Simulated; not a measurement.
# TiTe2 in the CdI2 structure: parallel and opposed starts

Aim: find out whether TiTe2 in the CdI2 structure keeps magnetic moments.

Method: PBE with U = 2.4 eV on Ti d, ortho-atomic projectors; plane waves, U on orthogonalised atomic orbitals unless named otherwise, collinear spin, no spin–orbit coupling.

### 1. Set-up

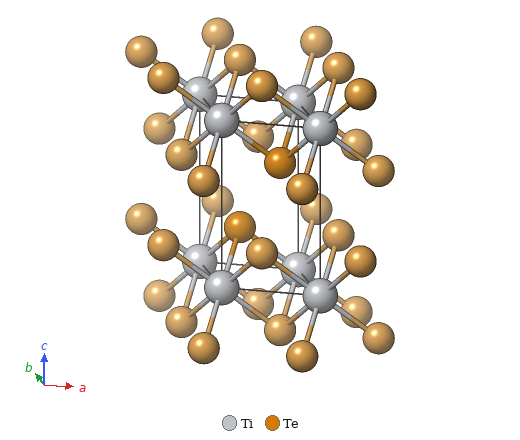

The starting structure, seen slightly off an axis (titanium light grey, tellurium orange). Some periodic images of atoms are drawn too.

This cell was built for the study (CdI2 prototype, lattice guessed from radii), not taken from an experiment; the compound need not form in this structure.

The cell was relaxed beforehand under PBEsol with U = 3 eV on Ti d, ortho-atomic projectors, D3(BJ) dispersion, from parallel moments.

### 2. Probe run

One run in the crystal's own cell, under PBE with U = 2.4 eV on Ti d, ortho-atomic projectors, shows which elements keep a moment. Transition or f elements with 0.3 μB or more enter the spin model; moments induced on other atoms do not.

input.yaml reads:

```yaml
crystal:
  lattice:
    - [3.714426536, 0.0, 0.0]
    - [-1.857213268, 3.216787741, 0.0]
    - [0.0, 0.0, 6.219434904]
  atoms:
    - { symbol: Ti, position: [0.0, 0.0, 0.0], spin: 1.0 }
    - { symbol: Te, position: [0.333333333, 0.666666667, 0.27374967] }
    - { symbol: Te, position: [0.666666667, 0.333333333, 0.72625033] }
magnetization:
  spin_polarized: true
kpoints:
  mp_grid: { grid: [8, 8, 4] }
hamiltonian:
  xc: pbe
  hubbard:
    sites: [{ species: Ti, l: d, u_eff: 2.4 }]
    projectors: ortho-atomic
scf:
  occupations: { method: fermi_dirac, width: 0.05 }
output:
  eigenvalues: true
```

The run is started by

```
$ dft run input.yaml --threads 4 --pin off --max-ram 8192MiB --backend cpu --events-out ev --progress --plain --runs-dir out
```

Numbers of over 12 decimals in the logs are rounded to 6 here.

The log of the run:

```text
Engine: dft, aarch64-unknown-linux-gnu
Pseudopotentials: kind: paw
Pseudopotential: Ti, paw, valence charge 12, recommended cutoff 420 eV (normal), Ti.paw
Pseudopotential: Te, paw, valence charge 16, recommended cutoff 420 eV (normal), Te.paw
Functional definition: PBE
  parameter kappa = 0.804
  parameter beta = 0.066725
  exchange = pbe_x(kappa = kappa, mu = beta*pi^2/3)
  correlation = pbe_c(beta = beta)
Crystal: 3 atoms, lattice volume = 74.313 Å³
Basis set: ecut = 420 eV, 1449 PW (Γ)
Bands: 27, of which v1, the nominal top of the filled ones, is band 22 counted from 1 (21 counted from 0)
Symmetry: 12 space group operations
Space group: P-3m1 (ITA 164), of the structure as read, at distance tolerance 4.2e-5 Å
Magnetic group: BNS 164.85 (UNI 1315), of the structure as read, at distance tolerance 4.2e-5 Å
k-points: 35 of 256
Non-local potential: Ti, projectors of the file, l = 0: 3, l = 1: 2, l = 2: 3, l = 3: 1
Non-local potential: Te, projectors of the file, l = 0: 2, l = 1: 2, l = 2: 2, l = 3: 2
PAW form: soft (Blöchl's): semilocal exchange-correlation on the pseudo side does not see the compensation charge
PAW one-centre angular grid: Ti, 590 points (default); XC on 64 Gauss nodes
PAW one-centre angular grid: Te, 590 points (default); XC on 64 Gauss nodes
Initial density: superposition of atomic densities (chi_scale 0.1, normalization cell)
Starting moments: Σ|m| = 1 μB on 1 of 3 sites
Initial wavefunctions: pseudopotential atomic-orbital guess
Functional: x = pbe(κ = 0.804, μ = 0.219515), c = pbe(β = 0.066725)
iter 1 solved again at ethr=2.52e-3 eV; its pass at ethr=3.10e-3 eV (dr2=1.11e0 eV) is discarded
SCF iter   1: F=—  HF=-16459.165740 eV  |F-HF|=—  |Δ(HF+E_count)|=         —  Δρ=3.16e-2 (↑3.16e-2 ↓1.61e-2)  dr2=1.11e0  dr2_m=2.32e-1  M=0.296 μB ∫|m|=0.749 μB  β_m=0.30  ethr=2.52e-3  ⟨swp⟩=1.0  Hψ=10861  notcnv=0
preconditioner: auto → Kerker (q_TF=auto, 2.500 Å⁻¹)  [metal: Δε(μ)=0.054 eV  Ē_g=6.897 eV  σ=0.050 eV  W_gap=0.26  n_scr=22 (ndim 8)  ℏωp=17.2 eV  f_vac=0.000  D(μ)=1.28/eV (n_scr^D=2)]
spin=Collinear: Kerker preconditioning applied to the charge; magnetization (m = ρ↑ − ρ↓) channel mixes plain (no charge-response kernel on spin).
SCF iter   2: F=—  HF=-16459.165876 eV  |F-HF|=—  |Δ(HF+E_count)|=   1.36e-4  Δρ=1.72e-2 (↑1.72e-2 ↓1.49e-2)  dr2=7.56e-1  dr2_m=9.96e-2  M=0.326 μB ∫|m|=0.780 μB  β_m=0.30  ethr=2.52e-3  ⟨swp⟩=2.0  Hψ=2240  notcnv=0
SCF iter   3: F=—  HF=-16459.201978 eV  |F-HF|=—  |Δ(HF+E_count)|=   3.61e-2  Δρ=1.26e-2 (↑1.25e-2 ↓1.26e-2)  dr2=5.88e-1  dr2_m=5.73e-2  M=0.313 μB ∫|m|=0.753 μB  β_m=0.30  ethr=1.72e-3  ⟨swp⟩=1.5  Hψ=2065  notcnv=0
[...]
SCF iter  21: F=-16459.218109 eV  HF=-16459.218109 eV  |F-HF|=1.20e-8  |Δ(HF+E_count)|=   6.46e-8  Δρ=1.73e-6 (↑1.54e-6 ↓1.73e-6)  dr2=1.31e-8  dr2_m=8.58e-11  M=0.115 μB ∫|m|=0.219 μB  β_m=1.00  ethr=7.91e-12  ⟨swp⟩=1.4  Hψ=6287  notcnv=0
SCF iter  22: F=-16459.218109 eV  HF=-16459.218109 eV  |F-HF|=6.55e-11  |Δ(HF+E_count)|=  5.68e-10  Δρ=2.72e-7 (↑2.72e-7 ↓2.70e-7)  dr2=5.61e-11  dr2_m=3.65e-11  M=0.115 μB ∫|m|=0.219 μB  ethr=7.91e-12  ⟨swp⟩=1.0  Hψ=4852  notcnv=0
SCF 1 converged in 22 iterations: F = -16459.218109 eV  dr2 = 5.61e-11
[...]
Symmetry: 4 space group operations
k-points: 78 of 256
[...]
Starting moments: Σ|m| = 1 μB on 1 of 3 sites; this step starts from the density that it was given
[...]
spin=Collinear: Kerker preconditioning applied to the charge; magnetization (m = ρ↑ − ρ↓) channel mixes plain (no charge-response kernel on spin).
[...]
SCF 2 converged in 8 iterations: F = -16459.218109 eV  dr2 = 1.17e-11
an SCF from another whole filling of 1 corrected shell (1 electron), with 8 of the crystal's symmetry operations given up (78 k-points in place of 35), reached no lower state that the run goes on to. This is no proof of a minimum. Whole fillings of corrected shells: 1 of 1 tried, 0 with no close
SCF converged after 22 iterations
Magnetization: 0.1149 μB (22.0575 up, 21.9425 down)
Absolute magnetization: 0.2197 μB (∫|ρ↑−ρ↓|, with the PAW one-centre terms)
Spin contamination: 0.0048 ħ² per cell (⟨S²⟩ above its minimum at these occupations)
Per-site moments (μB) at R_I (Å): [(0.131473, 1.129507), (-0.017531, 1.129507), (-0.017531, 1.129507)]
Free energy (F): -16459.218109 eV
Harris-Foulkes:  -16459.218109 eV  (|F-HF|=6.55e-11)
Internal energy: -16459.210290 eV  (E = F + TS)
E sigma→0 (E₀):  -16459.214200 eV
Entropy (-TS):   -0.007819 eV (-2.606 meV/atom)
Fermi energy:    11.802559 eV
--- Per-component energies (eV) ---
  E_band       = -616.888986
  E_kinetic    = 635.903824
  E_local      = -3139.829023  (includes V_loc(G=0)·N_el)
  E_nonlocal   = -612.323197
  E_hartree    = 1880.972959
  E_xc         = -348.052106
  E_vxc        = -332.984781  (∫ρ·V_xc dr)
  E_hubbard    = 2.290628  (on-site DFT+U / exact-exchange correction)
  E_vhub       = 1.139879  (the Hubbard potential's part of the band-sum identity)
  E_paw        = -10372.364301  (= ΣΔE_a)
  E_vpaw       = -930.741670  (= ΣTr[D̂ρ^β])
  E_aug_tail   = -0.000235  (compensation charges beyond the density's cutoff)
  E_ewald      = -4505.808837
  E_smearing   = -0.007819  (= −TS)
  E_closure    = 0.000000  (closes the sum)
  Σ components = -16459.218109   (vs F -16459.218109, Δ=0.00e0)
--- Band table (eV; the first three rows and the last of 70) ---
  k-point 0 ↑: bands = [... 18 lower, 9.8090, 12.0754, 12.0754, 12.1762, 12.6175, 12.8106, 12.8106, 14.5652, ... 1 higher]
  k-point 1 ↑: bands = [... 18 lower, 9.8608, 10.7409, 12.0689, 12.0689, 12.5401, 12.5401, 12.8930, 14.9052, ... 1 higher]
  k-point 2 ↑: bands = [... 18 lower, 9.9173, 9.9173, 12.0706, 12.0706, 12.3060, 12.3060, 12.9545, 15.2155, ... 1 higher]
  k-point 34 ↓: bands = [... 18 lower, 8.2109, 8.2620, 9.7415, 10.0421, 12.6940, 13.1222, 13.2604, 14.3222, ... 1 higher]
Occupation matrices written to <dir>
```

Wall time 52 s (4 threads of Arm Neoverse V1, shared host); peak memory 1 GiB; 3.3 min of CPU time.

In the SCF lines HF is the Harris–Foulkes energy and dr2 the Hartree energy of the density residual, in eV; the loop may stop once dr2 is under the threshold and the program's other checks hold. Hψ counts applications of the Hamiltonian.

Spin moment in the sphere by atom:

| atom | spin moment in the sphere (μB) |
| --- | --- |
| Ti1 | 0.131 |
| Te2 | -0.018 |
| Te3 | -0.018 |

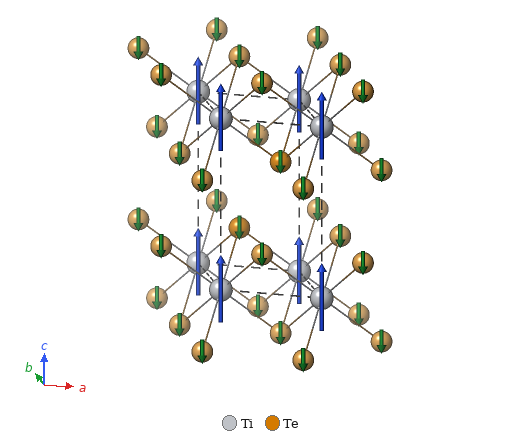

Spin moment in the sphere as arrows, the longest 0.131 μB. Up and down stand for the sign. Arrows give size and sign along the axis of quantisation, drawn up and down the page. Each arrow also spans its atom, so small moments look longer than they are. The two directions have two colours. Some periodic images of atoms are drawn too.

The run ends weakly magnetic; no element reaches 0.3 μB.

### 3. Parallel start

The parallel start is run again with a narrower occupation width, which is kinder to small moments.

Changes to input.yaml since step 2:

```diff
@@ -19,3 +19,3 @@
 scf:
-  occupations: { method: fermi_dirac, width: 0.05 }
+  occupations: { method: fermi_dirac, width: 0.04 }
 output:
```

The log of the run:

```text
[...]
Crystal: 3 atoms, lattice volume = 74.313 Å³
Basis set: ecut = 420 eV, 1449 PW (Γ)
Bands: 27, of which v1, the nominal top of the filled ones, is band 22 counted from 1 (21 counted from 0)
[... 1 set-up line left out ...]
[...]
k-points: 35 of 256
[...]
Starting moments: Σ|m| = 1 μB on 1 of 3 sites
[...]
SCF iter  22: F=-16459.216755 eV  HF=-16459.216755 eV  |F-HF|=2.18e-11  |Δ(HF+E_count)|=  1.06e-10  Δρ=1.22e-7 (↑1.22e-7 ↓9.77e-8)  dr2=1.29e-11  dr2_m=4.87e-12  M=0.131 μB ∫|m|=0.250 μB  ethr=3.38e-12  ⟨swp⟩=1.0  Hψ=4546  notcnv=0
SCF 1 converged in 22 iterations: F = -16459.216755 eV  dr2 = 1.29e-11
[...]
[... 1 set-up line left out ...]
k-points: 78 of 256
[...]
SCF 2 converged in 9 iterations: F = -16459.216755 eV  dr2 = 5.09e-11
[...]
SCF converged after 22 iterations
Magnetization: 0.1310 μB (22.0655 up, 21.9345 down)
Absolute magnetization: 0.2507 μB (∫|ρ↑−ρ↓|, with the PAW one-centre terms)
[...]
Per-site moments (μB) at R_I (Å): [(0.149918, 1.129507), (-0.020018, 1.129507), (-0.020018, 1.129507)]
Free energy (F): -16459.216755 eV
[...]
Internal energy: -16459.212152 eV  (E = F + TS)
E sigma→0 (E₀):  -16459.214453 eV
Entropy (-TS):   -0.004603 eV (-1.534 meV/atom)
Fermi energy:    11.802166 eV
[...]
--- Band table (eV; the first three rows and the last of 70) ---
  k-point 0 ↑: bands = [... 18 lower, 9.8073, 12.0536, 12.0536, 12.1629, 12.6185, 12.8121, 12.8121, 14.5645, ... 1 higher]
  k-point 1 ↑: bands = [... 18 lower, 9.8590, 10.7381, 12.0474, 12.0474, 12.5415, 12.5415, 12.8829, 14.9047, ... 1 higher]
  k-point 2 ↑: bands = [... 18 lower, 9.9153, 9.9153, 12.0489, 12.0489, 12.3077, 12.3077, 12.9426, 15.2149, ... 1 higher]
  k-point 34 ↓: bands = [... 18 lower, 8.2117, 8.2640, 9.7451, 10.0448, 12.7101, 13.1403, 13.2768, 14.3270, ... 1 higher]
Occupation matrices written to <dir>
```

Run time: 50 s. Hardware: 4 threads; peak memory 1 GiB.

Spin moment in the sphere by atom:

```csv
atom,spin moment in the sphere (μB)
Ti1,0.150
Te2,-0.020
Te3,-0.020
```

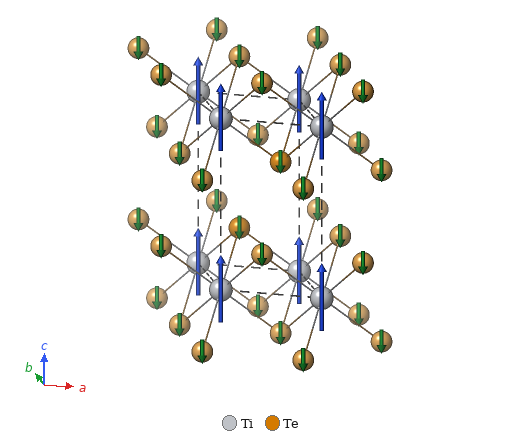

Spin moment in the sphere as arrows, the longest 0.150 μB. Up and down stand for the sign. Arrows give size and sign along the axis of quantisation, drawn up and down the page. Each arrow also spans its atom, so small moments look longer than they are. The two directions have two colours. Some periodic images of atoms are drawn too.

The run ends weakly magnetic.

### 4. Compensated q=(0,0,1/2) +− start

Some crystals lose a parallel moment but keep an opposed one, so this pattern is tried.

input.yaml, the sections that differ from step 3:

```yaml
crystal:
  lattice:
    - [3.714426536, 0.0, 0.0]
    - [-1.857213268, 3.216787741, 0.0]
    - [0.0, 0.0, 12.438869808]
  atoms:
    - { symbol: Ti, position: [0.0, 0.0, 0.0], spin: 1.0 }
    - { symbol: Ti, position: [0.0, 0.0, 0.5], spin: -1.0 }
    - { symbol: Te, position: [0.333333333, 0.666666667, 0.136874835] }
    - { symbol: Te, position: [0.333333333, 0.666666667, 0.636874835] }
    - { symbol: Te, position: [0.666666667, 0.333333333, 0.363125165] }
    - { symbol: Te, position: [0.666666667, 0.333333333, 0.863125165] }
kpoints:
  mp_grid: { grid: [8, 8, 2] }
output:
  eigenvalues: true
  write_density: true
  write_potential: true
  elf: true
  volumetric_format: npy
# magnetization, hamiltonian, scf: as in step 3
```

The log of the run:

```text
[...]
Crystal: 6 atoms, lattice volume = 148.626 Å³
Basis set: ecut = 420 eV, 2921 PW (Γ)
Bands: 54, of which v1, the nominal top of the filled ones, is band 44 counted from 1 (43 counted from 0)
[... 1 set-up line left out ...]
[...]
k-points: 20 of 128
[...]
Starting moments: Σ|m| = 2 μB on 2 of 6 sites
[...]
k-point 1 ↑: bands = [... 40 lower, 12.0438, 12.0438, 12.3986, 12.3986, 12.5157, 12.5157, 12.5551, 12.5551, ... 6 higher]
  k-point 2 ↑: bands = [... 40 lower, 11.0140, 11.4968, 11.6981, 12.1225, 12.2025, 12.4356, 12.8813, 12.9043, ... 6 higher]
  k-point 19 ↓: bands = [... 40 lower, 9.4014, 9.4171, 9.6832, 9.6839, 12.6438, 12.8514, 13.0072, 13.0394, ... 6 higher]
Occupation matrices written to <dir>
[key lines of the parts left out:]
SCF converged after 22 iterations
Magnetization: 0.0000 μB (44.0000 up, 44.0000 down)
Free energy (F): -32918.434939 eV
Fermi energy:    11.792797 eV
```

It took 6.7 s on 4 threads; peak memory 0.71 GiB; 25 s of CPU time.

Spin moment in the sphere by atom:

| atom | spin moment in the sphere (μB) |
| --- | --- |
| Ti1 | 0.163 |
| Ti2 | -0.163 |
| Te3 | -0.020 |
| Te4 | 0.020 |
| Te5 | 0.020 |
| Te6 | -0.020 |

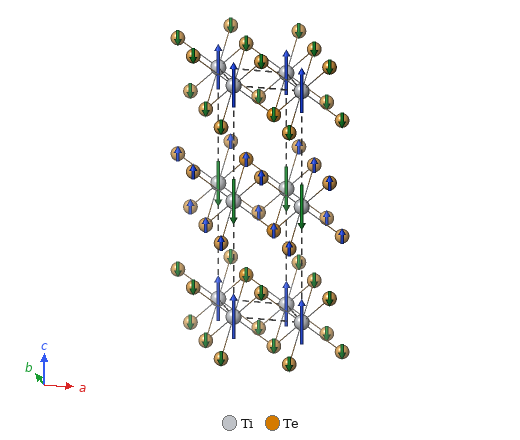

Spin moment in the sphere as arrows, the longest 0.163 μB. Up and down stand for the sign. Arrows give size and sign along the axis of quantisation, drawn up and down the page. Each arrow also spans its atom, so small moments look longer than they are. The two directions have two colours. Some periodic images of atoms are drawn too.

The run ends antiferromagnetic.

### 5. Compensated q=(0,1/2,1/2) +− start

Some crystals lose a parallel moment but keep an opposed one, so this pattern is tried.

This run holds the same structure in another cell (b 3.714 → 7.429 Å, c 12.439 → 7.244 Å, α 90.0 → 59.2°, β 90.0 → 104.9°).

input.yaml, the sections that differ from step 4:

```yaml
crystal:
  lattice:
    - [3.714426536, 0.0, 0.0]
    - [-3.714426536, 6.433575482, 0.0]
    - [-1.857213268, 3.216787741, 6.219434904]
  atoms:
    - { symbol: Ti, position: [0.0, 0.0, 0.0], spin: 1.0 }
    - { symbol: Ti, position: [0.0, 0.5, 0.0], spin: -1.0 }
    - { symbol: Te, position: [0.333333333, 0.1964584985, 0.27374967] }
    - { symbol: Te, position: [0.333333333, 0.6964584985, 0.27374967] }
    - { symbol: Te, position: [0.666666667, 0.8035415015, 0.72625033] }
    - { symbol: Te, position: [0.666666667, 0.3035415015, 0.72625033] }
kpoints:
  mp_grid: { grid: [10, 5, 10] }
output:
  eigenvalues: true
# magnetization, hamiltonian, scf: as in step 4
```

The log of the run:

```text
[...]
Crystal: 6 atoms, lattice volume = 148.626 Å³
Basis set: ecut = 420 eV, 2897 PW (Γ)
Bands: 54, of which v1, the nominal top of the filled ones, is band 44 counted from 1 (43 counted from 0)
[... 1 set-up line left out ...]
[...]
k-points: 141 of 500
[...]
Starting moments: Σ|m| = 2 μB on 2 of 6 sites
[...]
k-point 1 ↑: bands = [... 40 lower, 10.9869, 11.6379, 11.8823, 12.2288, 12.2288, 12.7441, 12.7441, 12.7853, ... 6 higher]
  k-point 2 ↑: bands = [... 40 lower, 10.8032, 11.1724, 11.7430, 12.2241, 12.2241, 12.6095, 12.6095, 12.9258, ... 6 higher]
  k-point 140 ↓: bands = [... 40 lower, 9.3595, 9.4571, 9.8894, 10.1373, 12.5291, 12.7381, 12.8427, 13.2064, ... 6 higher]
Occupation matrices written to <dir>
[key lines of the parts left out:]
SCF converged after 33 iterations
Magnetization: 0.0000 μB (44.0000 up, 44.0000 down)
Free energy (F): -32918.418846 eV
Fermi energy:    11.826689 eV
```

Wall time 2.2 min (4 threads); peak memory 2.5 GiB; 8.4 min of CPU time.

No atom keeps a moment above 0.05 μB.

The run ends non-magnetic.

### 6. Summary of results

```yaml
start_parallel: weakly magnetic, largest moment 0.15 μB, 0.3 meV an atom
start_compensated_q_0_0_1_over_2: antiferromagnetic, largest moment 0.163 μB, 0.0 meV an atom
start_compensated_q_0_1_over_2_1_over_2: non-magnetic, largest moment 0 μB, 3.2 meV an atom
```

In words: TiTe2 in the CdI2 structure kept no moment of 0.3 μB in the first parallel run. Of the further starts the lowest ends antiferromagnetic, with moments up to 0.16 μB. Moments of this size hang on the mesh and the occupation width. Energies are taken at zero occupation width, and those of different cells carry their own mesh errors. The cell was built from a prototype and relaxed; a distortion that needs a larger cell, or another structure that the compound may prefer, is not captured.

[Logs and program files are shortened in this print: banners, set-up blocks, solver, clock and traceback lines can be left out without a mark of their own.]

[Logs are printed without paths, hosts, clocks, repeated set-up lines and the standing remarks that a program may print on its own settings, such as how far it seeks lower states.]

[Hosts, paths, dates, database ids (printed as entryN), source tags and the programs' standing remarks are cut or masked in the printed files.]

[Where a cell is said to come from a database of computed structures, the database is the Materials Project.]
